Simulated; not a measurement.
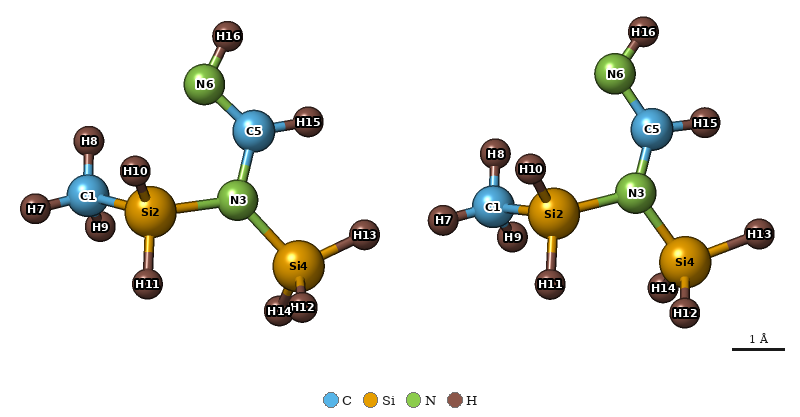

Two geometries of C2H10N2Si2, drawn at one scale. One is the start of a relaxation, the other its converged end. The picture is a ball-and-stick view, seen face on.

The calculation used RKS B3LYP-D4/STO-3G. Set-up: no spin polarisation; force threshold 0.015 eV/Å; at most 40 steps.

> Which one is relaxed?

The left one is the relaxed one. The run was meant to prepare an end point of a later path (torsion) calculation, from a guessed geometry; whether the relaxed structure still is that end point isn't judged here. After 15 geometry steps the energy has fallen by 1.308 eV. The largest force component goes from 4.5 to 0.012 eV/Å. The forces were under the threshold at step 10 (counted from 0), but the run went on from there. The largest move after the best rigid fit is that of H14, 0.60 Å. Largest moves by element: H 0.60 Å, N 0.29 Å, Si 0.27 Å, C 0.24 Å. Among the contacts that change: Si2–Si4 2.823 → 3.145 Å, Si2–N6 3.070 → 2.787 Å, Si4–H13 1.559 → 1.445 Å, N3–Si4 1.680 → 1.762 Å. Among the angles between lasting bonds that change: Si2–N3–Si4 113.4° → 125.4°, N3–C5–N6 129.6° → 118.2°, N6–C5–H15 115.3° → 126.6°. Cost: 61 s on 1 thread of Arm Neoverse V2 (shared host), peak memory 0.14 GiB.

Limits of the set-up: STO-3G is a minimal basis, so the numbers are rough.
